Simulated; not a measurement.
# SiC (F-43m): Si_i (6-fold void), q = +3, part 2 of 2

How does the lattice of SiC (F-43m) respond to Si_i (6-fold void) at charge +3, and which states lie at the filling edge? The model is a cell of 54 host atoms with 1 Si put in.

Plane-wave PAW DFT, r2SCAN; relaxation and single points of a defect supercell at fixed charge in a uniform background.

So far: The starting structure; Geometry, r2SCAN.

## 2. Geometry, r2SCAN (continued)

Level of this step: plane-wave PAW DFT, r2SCAN; relaxation of all atoms of a defect supercell at fixed charge in a uniform background.

Relaxation path:

| step | energy less that of the first step (eV) | largest force component (eV/Å) |
| --- | --- | --- |
| 1 | 0.0000 | 17.6018 |
| 2 | -7.9765 | 6.3585 |
| 3 | -9.9604 | 1.3293 |
| 4 | -10.4639 | 1.3452 |
| 5 | -10.9746 | 1.4554 |
| 6 | -11.5771 | 1.0961 |
| 7 | -12.0312 | 0.2628 |
| 8 | -12.0435 | 0.1323 |
| 9 | -12.0453 | 0.0350 |
| 10 | -12.0455 | 0.0156 |

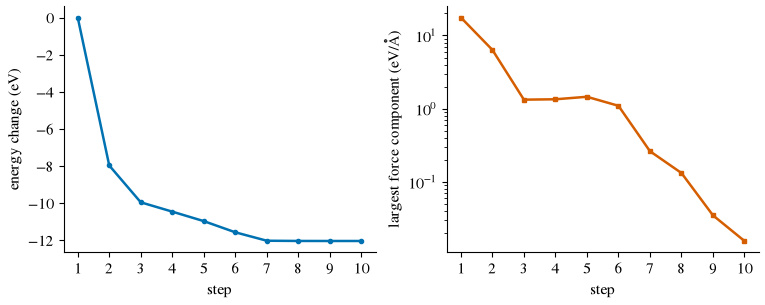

Energy and largest force along the relaxation.

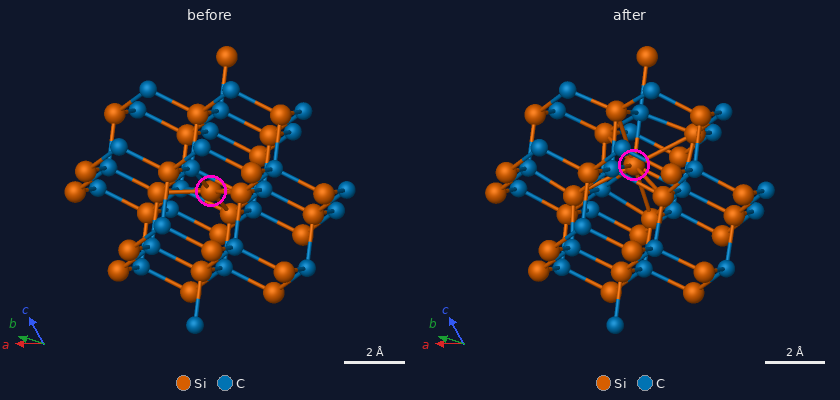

Before and after: the atoms that start within 5 Å of the centre. Si55, which moves most, is ringed if it is among them.

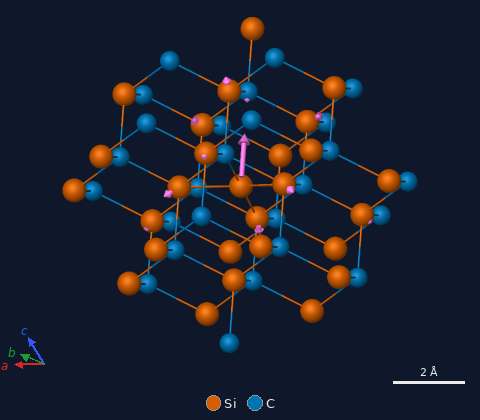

Displacements in the relaxation from the typed sites near the centre, exaggerated, the mean shift taken out; the longest in the cell stands for 0.93 Å.

The atoms that moved most (Å, from the sites as typed, ahead of the random displacement, the mean shift of all atoms taken out):

| atom | dx | dy | dz | length |
| --- | --- | --- | --- | --- |
| Si55 | 0.535 | 0.535 | -0.533 | 0.926 |
| Si23 | -0.208 | -0.004 | 0.016 | 0.208 |
| Si11 | -0.004 | -0.208 | 0.016 | 0.208 |
| Si29 | -0.010 | -0.010 | 0.202 | 0.202 |
| Si1 | -0.004 | -0.004 | -0.188 | 0.188 |
| Si19 | -0.010 | 0.182 | 0.010 | 0.182 |
| Si7 | 0.182 | -0.010 | 0.010 | 0.182 |
| C2 | -0.039 | -0.039 | 0.040 | 0.068 |

The largest force component ends at 0.0156 eV/Å, within the tolerance of 0.02 eV/Å. The energy fell by 12.05 eV, counted from the randomly displaced start.

Neighbours of Si55 at the end:

| atom | distance (Å) |
| --- | --- |
| C6 | 1.832 |
| C24 | 1.835 |
| C12 | 1.835 |
| C2 | 1.836 |
| Si29 | 2.368 |
| Si7 | 2.369 |
| Si19 | 2.369 |
| Si23 | 2.377 |
| Si11 | 2.377 |
| Si1 | 2.378 |

Among the atoms that came to bonding distance: Si1–Si55 2.38 Å (from 2.83); C2–Si55 1.84 Å (from 2.83); Si7–Si55 2.37 Å (from 2.83).

## 3. Single point

This run also reports how far each state near the gap is spread, and the spin density at the nuclei.

Contents of qp3_M1.point/input.yaml:

```yaml
crystal:
  checkpoint: "../qp3_M1.relax.run"
  host: checkpoint
total_charge: 3
basis:
  ecutwfc: 500
  xc_grid: 2
hamiltonian:
  xc: r2scan
kpoints:
  mp_grid: { grid: [2, 2, 2], shift: [0.5, 0.5, 0.5] }
magnetization:
  spin_polarized: true
  initial_magnetization: 1
  spin_locking: { lock_magnetization: hard }
scf:
  occupations: { method: fixed }
  max_iter: 80
output:
  forces: true
  eigenvalues: true
  charged_corrections:
    epsilon: 7.01
    static_epsilon: 10.34
    defect_position: [0.208333, 0.208333, 0.708333]
  eigenstates: { localisation: true }
  populations: true
  efg: {}
  band_densities: [{ bands: [v1, v1] }, { bands: [c1, c1] }]
  write_density: true
  write_potential: true
  volumetric_format: npy
checkpoint:
  read: "../qp3_M1.relax.run"
  write: "../qp3_M1.point.run"
  compress: false
  write_wavefunctions: false
  write_every: 100000
```

Started as:

```
$ dft run input.yaml --threads 4 --pin off --max-ram 7536MiB --backend cpu --events-out ev --progress --plain --runs-dir out
```

Numbers of over 12 decimals in the logs are rounded to 6 here.

The log of the run:

```text
[...]
Warning: at least one further symmetry operation maps every atom of the structure, as the run holds it, onto an atom to within 2.90e-5 (fractional), and is not used: no operation is sought that the atoms, as the run holds them, miss by more than 2.00e-5, [...]
[...]
crystal.checkpoint: the structure is that of <dir>, a `relax` run, at its step 10: its result, under r2scan at a charge of 3 e; 55 atoms read, 0 with a starting moment; crystal.structure_sha256 for this input is
[...]
Crystal: 55 atoms, lattice volume = 558.130 Å³
Basis set: ecut = 500 eV, 14163 PW (Γ), exchange–correlation on 144×144×144 points (8 copies of the dense FFT grid, shifted against one another)
Bands: 164, of which v1, the nominal top of the filled ones, is band 109 counted from 1 (108 counted from 0)
Symmetry: 1 space group operations
[...]
k-points: 4 of 8 (time reversal used)
[...]
Stability of the state it starts from, as read at its close in the collinear treatment: not read, because the mixer in use, unlike msr1, does not test its closes by its own steps (another_mixer); its run was given moments
Starting moments: Σ|m| = 1 μB on 55 of 55 sites; this step starts from the density that it was given
[...]
SCF iter   1: F=—  HF=-24731.245438 eV  |F-HF|=—  |Δ(HF+E_count)|=         —  Δρ=3.21e-7 (↑3.19e-7 ↓3.21e-7)  dr2=1.90e-9  dr2_τ=8.26e-12  dr2_m=5.70e-13  M=1.000 μB ∫|m|=1.051 μB  β_m=1.20  ethr=2.90e-12  ⟨swp⟩=3.5  Hψ=3068  notcnv=0
[...]
SCF iter   2: F=-24731.245438 eV  HF=-24731.245438 eV  |F-HF|=3.89e-10  |Δ(HF+E_count)|=  3.24e-10  Δρ=2.41e-7 (↑2.41e-7 ↓2.41e-7)  dr2=1.05e-9  dr2_τ=4.69e-12  dr2_m=5.80e-14  M=1.000 μB ∫|m|=1.051 μB  ethr=1.00e-12  ⟨swp⟩=5.5  Hψ=5006  notcnv=0
SCF 1 converged in 2 iterations: F = -24731.245438 eV  dr2 = 1.05e-9
[...]
this state was not tested for a lower state beside it, because the mixer in use, unlike msr1, does not test its closes by its own steps (another_mixer; see scf.mixing.algorithm and scf.lower_state_search)
SCF converged after 2 iterations
Magnetization: 1.0000 μB (109.0000 up, 108.0000 down)
Absolute magnetization: 1.0548 μB (∫|ρ↑−ρ↓|, with the PAW one-centre terms)
[...]
Per-site moments (μB) at R_I (Å): [(0.0067022, 0.747172), (0.00402489, 0.757359), (0.00929932, 0.773207), [... 52 left out ...]
Free energy (F): -24731.245438 eV
[...]
Internal energy: -24731.245438 eV  (E = F + TS)
E sigma→0 (E₀):  -24731.245438 eV
Fermi energy:    11.797015 (↑ 11.949045, ↓ 9.516483) eV
[...]
--- Forces (eV/Å), atoms counted from 1 ---
  atom   1  Si    -0.00118829     0.00497759     0.00076780
  atom   2  C      0.00476086     0.00437159    -0.00259049
  [... 3 atoms left out ...]
  atom   6  C     -0.00776257    -0.00847221    -0.00293900
  [... 4 atoms left out ...]
  atom  11  Si    -0.00204640    -0.01432610     0.00353827
  atom  12  C      0.00310259    -0.00687117     0.00869955
  [... 10 atoms left out ...]
  atom  23  Si    -0.01548175    -0.00286691     0.00353693
  atom  24  C     -0.00794774     0.00275155     0.01004074
  [... 2 atoms left out ...]
  atom  27  Si    -0.00389709    -0.00451747    -0.00858330
  atom  28  C      0.01316308     0.01256518     0.00356656
  atom  29  Si     0.00484336     0.00348034     0.01383580
  [... 25 atoms left out ...]
  atom  55  Si     0.01459649     0.01344917    -0.01511977
  max |Σ_I F_I| component: 7.11e-3 eV/Å
--- PAW observables at the nuclei: V_zz in 10²¹ V/m², potentials from the cell's mean, atoms counted from 1 ---
  [... 2 lines on atoms farther from the defect left out ...]
  atom   2  C  V_zz =    +0.137354   η = 0.0836   by run symmetry: allowed
            electrostatic potential = -417.513494 V   contact ρ = 865.095208 e/Å³   contact ρ_s (e/Å³): all electrons +0.302095, valence +0.279160
  [... 6 lines on atoms farther from the defect left out ...]
  atom   6  C  V_zz =    +0.135549   η = 0.0433   by run symmetry: allowed
[...]
atom  11  Si V_zz =    -6.531783   η = 0.5526   by run symmetry: allowed
[...]
atom  12  C  V_zz =    +0.132826   η = 0.1086   by run symmetry: allowed
[...]
atom  23  Si V_zz =    -6.530664   η = 0.5526   by run symmetry: allowed
[...]
atom  24  C  V_zz =    +0.132528   η = 0.1137   by run symmetry: allowed
[...]
atom  27  Si V_zz =    -0.644414   η = 0.0350   by run symmetry: allowed
[...]
atom  28  C  V_zz =    +0.267574   η = 0.6915   by run symmetry: allowed
[...]
atom  29  Si V_zz =    -6.460975   η = 0.5907   by run symmetry: allowed
[...]
atom  55  Si V_zz =    -0.399959   η = 0.0419   by run symmetry: allowed
[...]
--- Charged-cell corrections in eV (Makov–Payne, q = +3.000 e, ε = 7.010 of the electrons, 10.340 with the ions) ---
[...]
E_corr1          = +3.242705  (monopole, q²α_M/2εL)
  F Makov-Payne    = n/a  (the rows are of the electrons' constant alone; dft place-levels tells what screens the charge)
[...]
--- Band table (eV; the first three rows and the last of 8) ---
[...]
[... further k-points left out ...]
--- Löwdin populations: 55 sites ---
  site symbol       q [e]    m [muB]
     0     Si      2.8370     0.0364
     1      C      4.9593     0.0143
  [... 3 atoms left out ...]
     5      C      4.9661     0.0226
  [... 4 atoms left out ...]
    10     Si      2.8371     0.0363
    11      C      4.9591     0.0142
  [... 10 atoms left out ...]
    22     Si      2.8371     0.0363
    23      C      4.9591     0.0141
  [... 2 atoms left out ...]
    26     Si      2.8399     0.0158
    27      C      5.0076     0.0061
    28     Si      2.8329     0.0279
  [... 25 atoms left out ...]
    54     Si      2.7466     0.0717
  spilling = 0.011548 (of n_electrons = 217.000000)
--- Band densities, each state counted as filled ---
  window                                       electrons  max residual (eV)  cut levels
  bands: [v1, v1]                    1.000000 + 1.000000             4.0e-6           0
  bands: [c1, c1]                    1.000000 + 1.000000             8.8e-6           0
```

Run time: 47 s. Hardware: 4 threads of Arm Neoverse V2, shared host; peak memory 2.8 GiB; 3.1 min of CPU time.

States next to the filling edge at the first k-point, on the run's own zero (eigenstates.tsv). The participation number counts the atoms that a state is spread over, of 55; bands count from 0.

| spin | band | energy (eV) | occupation | participation | largest share on | share |
| --- | --- | --- | --- | --- | --- | --- |
| down | 102 | 8.818 | 1.00 | 35.6 | C4 | 0.04 |
| down | 103 | 8.911 | 1.00 | 28.0 | C52 | 0.09 |
| down | 104 | 8.974 | 1.00 | 37.3 | C52 | 0.06 |
| down | 105 | 8.974 | 1.00 | 37.3 | C52 | 0.06 |
| down | 106 | 9.516 | 1.00 | 31.7 | C50 | 0.07 |
| down | 107 | 9.517 | 1.00 | 31.6 | C46 | 0.07 |
| down | 108 | 12.156 | 0.00 | 32.6 | Si55 | 0.08 |
| down | 109 | 12.250 | 0.00 | 43.6 | Si55 | 0.05 |
| down | 110 | 12.251 | 0.00 | 43.7 | Si55 | 0.05 |
| down | 111 | 12.780 | 0.00 | 35.6 | Si55 | 0.08 |
| down | 112 | 13.058 | 0.00 | 43.7 | Si3 | 0.04 |
| up | 103 | 8.896 | 1.00 | 27.7 | C52 | 0.10 |
| up | 104 | 8.966 | 1.00 | 37.4 | C52 | 0.06 |
| up | 105 | 8.966 | 1.00 | 37.4 | C52 | 0.06 |
| up | 106 | 9.508 | 1.00 | 31.6 | C50 | 0.07 |
| up | 107 | 9.508 | 1.00 | 31.6 | C46 | 0.07 |
| up | 108 | 11.949 | 1.00 | 30.9 | Si55 | 0.08 |
| up | 109 | 12.142 | 0.00 | 43.0 | Si55 | 0.05 |
| up | 110 | 12.144 | 0.00 | 43.1 | Si55 | 0.05 |
| up | 111 | 12.669 | 0.00 | 35.1 | Si55 | 0.08 |
| up | 112 | 12.959 | 0.00 | 43.0 | Si3 | 0.05 |
| up | 113 | 12.960 | 0.00 | 43.0 | Si41 | 0.04 |

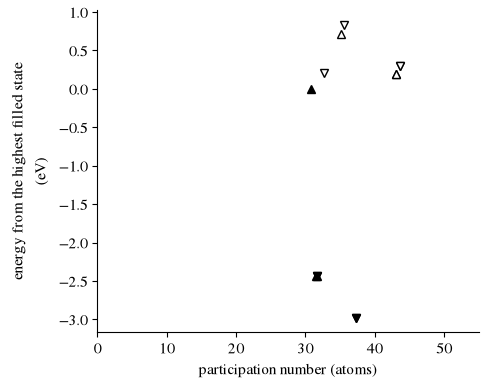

States next to the filling edge at the first k-point: energy against spread. Filled marks are occupied, open marks empty; triangles up and down are the spins.

Löwdin populations of the atoms near the centre, and their excess over far atoms of the same element, which can also hold differences between inequivalent host sites (the log counts sites from 0):

| atom | distance from the centre (Å) | electrons | excess |
| --- | --- | --- | --- |
| Si55 | 0.93 | 2.747 | -0.106 |
| C6 | 1.76 | 4.966 | -0.035 |
| C24 | 1.76 | 4.959 | -0.042 |
| C12 | 1.76 | 4.959 | -0.042 |
| Si29 | 1.98 | 2.833 | -0.020 |
| Si23 | 1.99 | 2.837 | -0.016 |
| Si11 | 1.99 | 2.837 | -0.016 |
| C2 | 2.76 | 4.959 | -0.042 |

The atoms' spheres hold 0.18 of the 1 μB, none over 0.02 μB.

Contact couplings A = (2/3) μ0 ge μB gN μN ρs / (2S h), for each element's most abundant magnetic isotope:

| atom | isotope | distance from the centre (Å) | contact spin density (e/Å³) | A (MHz) |
| --- | --- | --- | --- | --- |
| Si55 | 29Si | 0.93 | 0.837 | -110.2 |
| C6 | 13C | 1.76 | 0.342 | 56.9 |
| C2 | 13C | 2.76 | 0.302 | 50.3 |
| C12 | 13C | 1.76 | 0.301 | 50.1 |
| C24 | 13C | 1.76 | 0.300 | 50.0 |
| Si3 | 29Si | 4.75 | 0.254 | -33.5 |
| Si41 | 29Si | 3.62 | 0.254 | -33.4 |
| Si17 | 29Si | 3.62 | 0.254 | -33.4 |
| C32 | 13C | 4.20 | 0.139 | 23.1 |
| C44 | 13C | 4.20 | 0.139 | 23.1 |

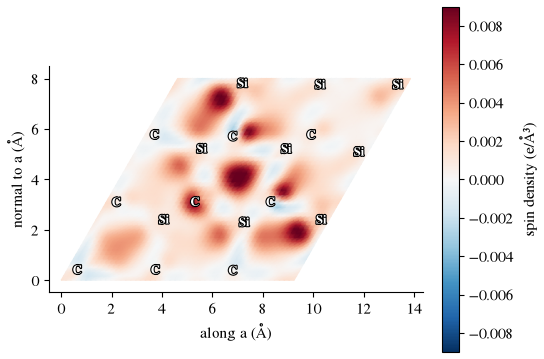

Spin density in the ab plane at fractional z = 0.708, through the centre, with atoms of Si and C within 0.45 Å of it.

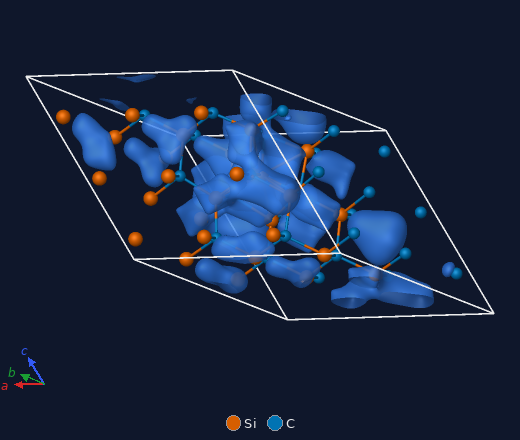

Surfaces of spin density = ±0.0037 e/Å³, which hold about 50 % of the integral of its size. The two colours are the two signs. Bonds to atoms that aren't drawn are left out.

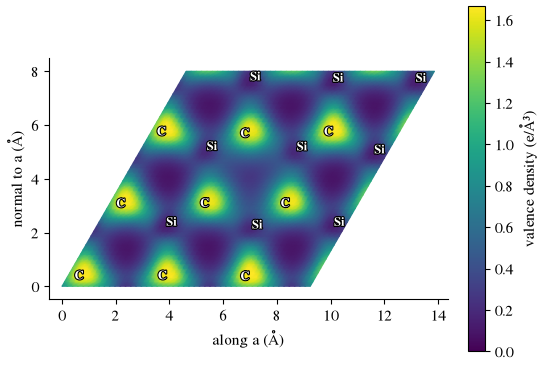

Valence density in the ab plane at fractional z = 0.708, through the centre, with atoms of Si and C within 0.45 Å of it. It is the smooth field of the valence electrons, not physical close to the nuclei.

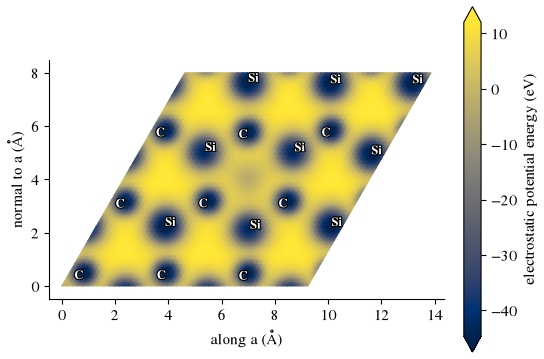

Electrostatic potential energy in the ab plane at fractional z = 0.708, through the centre, with atoms of Si and C within 0.45 Å of it. With pseudopotentials it is smooth inside the atoms' cores, unlike the true potential.

## 4. Outcome

```
charge                                                                 : +3
total moment                                                           : 1.00 μB, locked in the input
energy gained in the first finished relaxation of this state as set up : 12.05 eV, from the start as set up
largest displacement from the places given at the start                : 0.93 Å
neighbours of Si55                                                     : C 1.83, C 1.84, C 1.84, C 1.84, Si 2.37, Si 2.37, Si 2.37, Si 2.38, Si 2.38, Si 2.38 Å
states at the filling edge                                             : highest filled above lowest empty
```

At charge +3 the cell relaxes by 12.05 eV from its start (a figure that depends in part on that start) in its first finished relaxation; after the last one (r2SCAN) atoms stand up to 0.93 Å from the places given at the start. The energy fell by 12.046 eV from the randomly displaced start; against the sites as typed, Si55 ends farthest off, by 0.93 Å, once the mean shift is taken out. Si55 ends 0.93 Å from where it was put, so the defect's name tells the start alone. Under r2SCAN at a 2×2×2 shifted mesh, the highest filled level lies above the lowest empty one, over k-points or spin channels, which fixed occupations don't describe. Under r2SCAN the spin or a carrier reads as spread out; as far as it is, those hyperfine couplings shrink as the cell grows and aren't those of a centre alone. Keep in mind: r2SCAN makes the gap too small and tends to spread out bound carriers.

[Logs are printed without paths, hosts, clocks, repeated set-up lines and the standing remarks that a program may print on its own settings, such as how far it seeks lower states.]

[Hosts, paths, dates, database ids (printed as entryN), source tags and the programs' standing remarks are cut or masked in the printed files.]

[A defect's name tells the site on which it was built; relaxed atoms can leave that site.]

[For some hosts the program warned that the k-mesh of the response run may be too coarse for force constants and the static dielectric constant; such warnings are not shown here.]
